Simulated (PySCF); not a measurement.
# C5H11FSi: what the fields show

The calculation's input:

```
{"job": {"kind": "uv", "xc": "CAM-B3LYP", "basis": "def2-SVPD", "nstates": 8, "ntriplets": 3}, "charge": 0, "multiplicity": 1}
C      0.845802     1.740776    -0.102786
C      0.590504     0.282940     0.269064
C      1.840837    -0.563619     0.030763
C     -0.572363    -0.270302    -0.531732
Si    -2.373961     0.036776    -0.038746
C     -1.287764    -1.518366    -0.001955
F     -0.843274    -2.001262     1.206960
H     -0.043822     2.340926     0.077585
H      1.664046     2.146193     0.487639
H      1.108050     1.823362    -1.155794
H      0.337361     0.230066     1.333122
H      2.673929    -0.185869     0.619358
H      2.122125    -0.540031    -1.020775
H      1.658288    -1.595786     0.318531
H     -0.338139    -0.339694    -1.590910
H     -3.380923     0.108386    -1.079776
H     -2.613258     0.671988     1.240440
H     -1.396197    -2.360166    -0.679308
```

Launched as:

```sh
OMP_NUM_THREADS=1 python probes_run.py task.json out
```

Geometry: GFN2-xTB.

Method: CAM-B3LYP/def2-SVPD, SCF density, gas phase (PySCF 2.14.0).

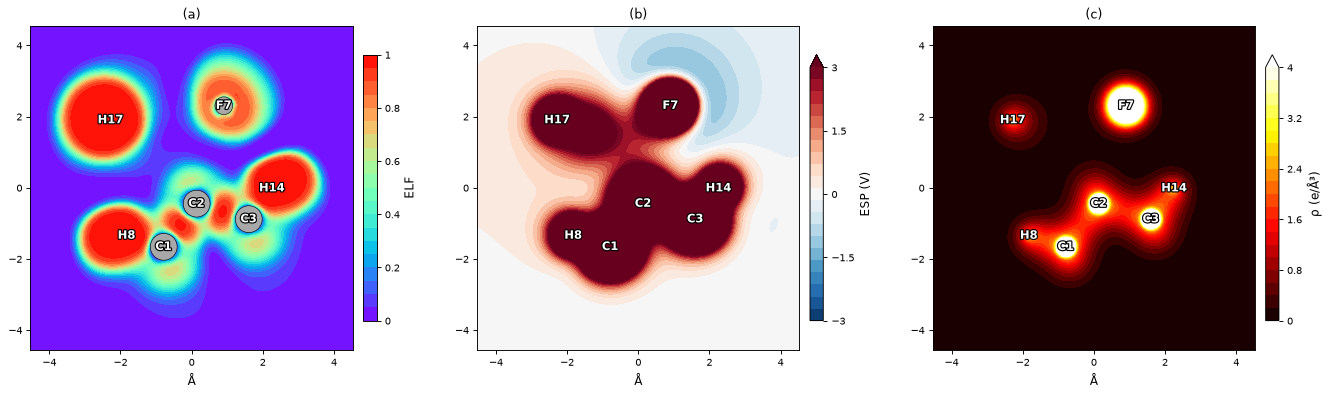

Figure 1. (a) electron localisation function; (b) electrostatic potential; (c) electron density on the plane of atoms C1, C2 and C3. Grey discs cover the atomic cores in the ELF map.

**Describe what can be read from this map.**

Atoms in the plane: C, F and H. C–C (1.53 Å): the density is about 1.7 e/Å³ at the midpoint; the ELF peaks at about 0.95 between the atoms; localised, covalent bonding. C–H (1.09 Å): the density is about 1.9 e/Å³ at the midpoint; the ELF climbs to about 1 towards the hydrogen, as it does in any bond to H (a covalent bond by its length). The ELF also peaks beside F7, away from the bonds: lone-pair regions. In this plane, outside the dense part of the molecule, the potential is most negative (−1.3 V) near F7.

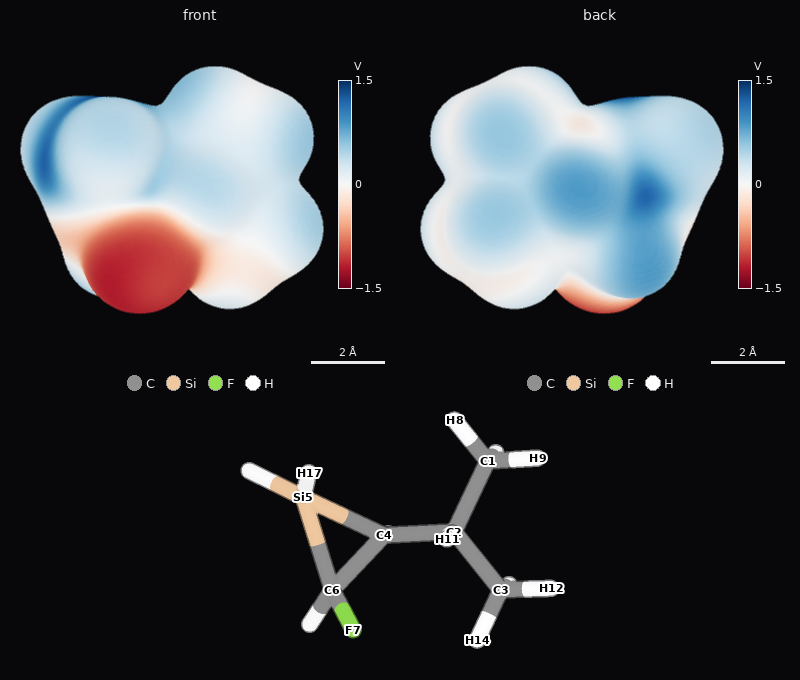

Figure 2. The molecular electrostatic potential painted on the density surface at 0.002 e/bohr³, seen from the front and from behind; the colour scale runs from red (negative) to blue (positive). The bare structure is drawn below in the same view.

**Where is the surface potential most negative and most positive?**

The most negative region (about −1.2 V, or −28 kcal/mol for a unit charge) lies over F7, the most positive (about +1.3 V, or +30 kcal/mol for a unit charge) over Si5.

Timing: the TDDFT CAM-B3LYP/def2-SVPD run behind this (18 atoms in its input) needed 69 s of wall time on one thread of Arm Neoverse V1, with a peak memory of 1 GiB. The host was shared with other jobs.
